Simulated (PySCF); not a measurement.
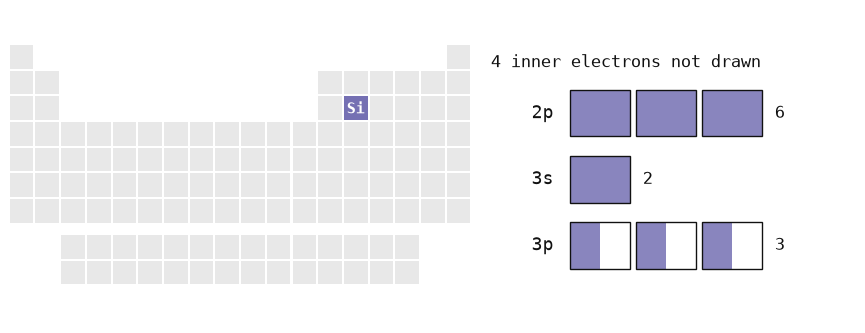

Left, the place of silicon in the periodic table; right, the outer shells of the nominal configuration: a box for each of the 2l + 1 orbitals, shaded by the share of the shell that is filled, with the electron count at the right.

**Si⁻: atomic calculation**

System: Si⁻, configuration 1s2 2s2 2p6 3s2 3p3, multiplicity 4.
Method: unrestricted PBE0, def2-QZVPPD, non-relativistic, point nucleus (PySCF).

**Input**
```python
from pyscf import gto, scf, dft, mp, cc
import basis_set_exchange as bse
mol = gto.M(atom="Si 0 0 0", charge=-1, spin=3, symmetry="D2h",
            basis=gto.basis.parse(bse.get_basis("def2-QZVPPD", elements=["Si"], fmt="nwchem")))
mf = dft.UKS(mol, xc="PBE0")
mf.irrep_nelec = {'Ag': (3, 3), 'B1u': (2, 1), 'B2u': (2, 1), 'B3u': (2, 1)}
mf.kernel()
```

The script is an equivalent of what the driver set up; the driver started from orbitals of its own, so the log can be shorter than this script's would be, and it computed the properties (radii, ⟨L²⟩, response) afterwards. It held the occupations shell by shell, which the script's counts by irreducible representation don't always enforce.

Hardware: 1 CPU thread, shared host.

**Log (extracts)**
```
damping factor = 0
level_shift factor = 0
DIIS = <class 'pyscf.scf.diis.CDIIS'>
diis_start_cycle = 1
diis_space = 10
diis_damp = 0
SCF conv_tol = 1e-09
SCF conv_tol_grad = None
number electrons alpha = 9  beta = 6
XC functionals = PBE0
    C. Adamo and V. Barone.,  J. Chem. Phys. 110, 6158 (1999)
    M. Ernzerhof and G. E. Scuseria.,  J. Chem. Phys. 110, 5029 (1999)
cycle= 1 E= -289.308694720111  delta_E= -0.00475  |g|= 0.0106  |ddm|= 0.114
cycle= 2 E= -289.308759669122  delta_E= -6.49e-05  |g|= 0.00509  |ddm|= 0.0359
cycle= 3 E= -289.30878317582  delta_E= -2.35e-05  |g|= 0.00189  |ddm|= 0.0117
cycle= 4 E= -289.308784195011  delta_E= -1.02e-06  |g|= 0.000149  |ddm|= 0.00194
cycle= 5 E= -289.30878420836  delta_E= -1.33e-08  |g|= 1.84e-05  |ddm|= 0.000436
cycle= 6 E= -289.308784208685  delta_E= -3.25e-10  |g|= 8.23e-07  |ddm|= 6.26e-05
converged SCF energy = -289.308784208685  <S^2> = 3.7503239  2S+1 = 4.000162
```

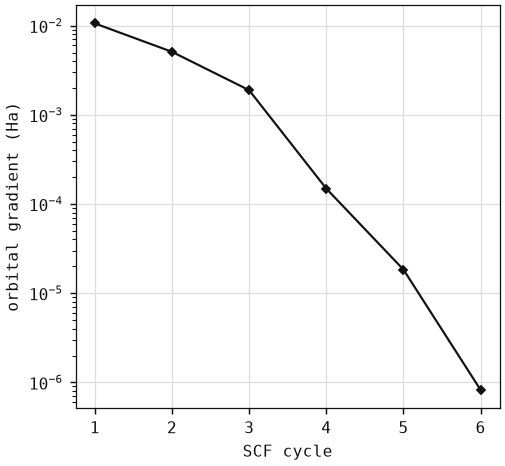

Convergence: orbital gradient against the SCF cycle. The residual falls at every step. It goes from 0.011 to 8.2×10⁻⁷ in 6 steps.

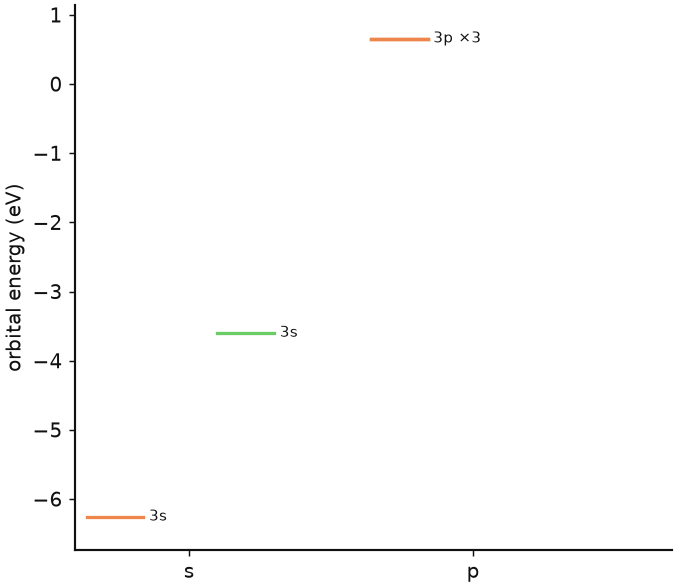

Orbital energies of the mean field, from the top down to −6.25 eV, by angular momentum, α spin at the left of each column and β at the right; ×n counts the orbitals under one label. The highest filled orbital is 3p α at 0.659 eV, the lowest empty one s α at 4.04 eV. A filled level above zero isn't a property of the atom (see the remarks).

**Results in brief**

```tsv
quantity	value
outcome	converged; a filled orbital lies above zero
total energy	−289.308784 hartree
kinetic energy	288.853935 hartree
⟨S²⟩	3.750
SCF iterations	6
CPU time	0.75 s (integrals apart)
```

**Remarks**

The highest filled orbital (3p, 0.659 eV) lies above zero. That is common for anions, where the functional's self-interaction leaves the outer electrons unbound; only the finite basis holds them, so such levels depend on it.
